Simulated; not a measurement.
# I on the P site in InP: how the atoms around it move

I on the P site in InP, a crystal with space group F4̄3m: neutral, in a supercell of 54 atoms whose total spin moment was set to 2 μB. The atoms were relaxed with r²SCAN.

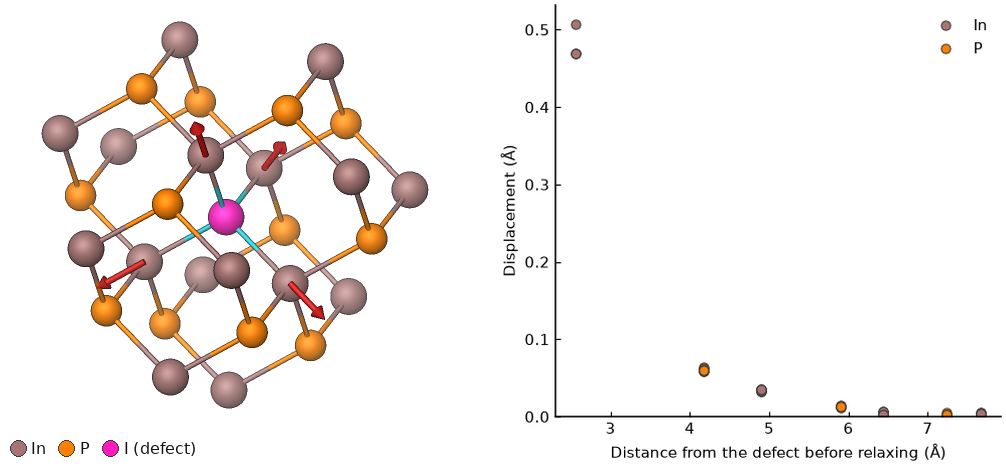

Left: the surroundings of the defect before relaxing, with arrows 3 times as long as the displacements. Right: how far each other atom moves.

The nearest neighbours of the I atom are four In. Their distance from it grows from 2.56 to 3.04 Å on average. The largest displacement of another atom is 0.51 Å; beyond 6.3 Å, half the shortest distance between a defect and its periodic image, no atom moves by more than 0.01 Å.

The run (relaxation of atoms, r2SCAN, spin-polarised, In27P26I, 54 atoms, k-mesh 2×2×2, cutoff 500 eV) took 38 min on 4 threads of Arm Neoverse V1, shared host.
